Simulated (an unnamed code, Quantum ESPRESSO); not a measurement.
# Amorphous HgSe₀.₂₄S₀.₇₆ at different cooling rates

Five cells of 66 atoms were melted with the Stillinger–Weber potential of Zhou and co-workers (2013) and cooled. Neighbours are counted within 3.5 Å of Hg in all cells; bars show the error that counting so few atoms brings.

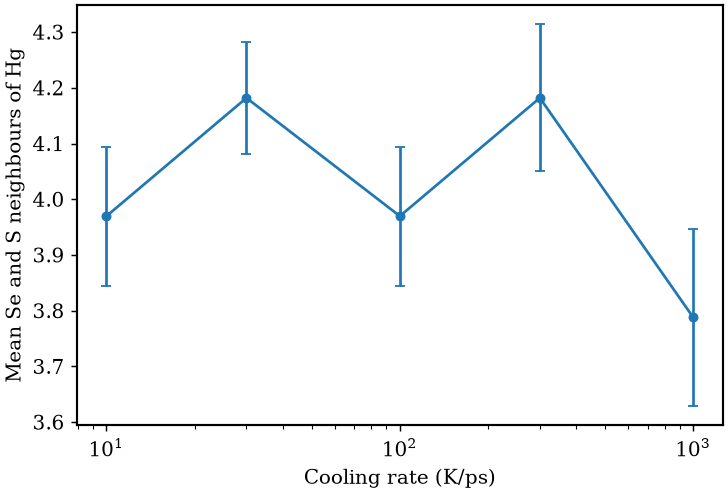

The mean number of Se and S neighbours of a Hg atom stays between 3.79 and 4.18, with no trend beyond the scatter of cells this small.

Unless a measurement is named, the values are calculated.

What the underlying runs cost (SCF, Hg33Se8S25, 66 atoms, k-mesh 1×1×1), on shared hosts:

| program | level | cutoff | hardware | runs | wall time |
| --- | --- | --- | --- | --- | --- |
| unnamed code | LDA | 420 eV | 8 threads of Arm Neoverse V1 | 1 | 23 s |
| unnamed code | PBE | 420 eV | 4 threads of Arm Neoverse V2 | 2 | 26 to 31 s each |
| unnamed code | RPBE | 420 eV | 8 threads of Intel Xeon Platinum 8175M at 2.50GHz (Skylake/Cascade Lake) | 1 | 40 s |

[This study's Quantum ESPRESSO runs used version 7.5.]
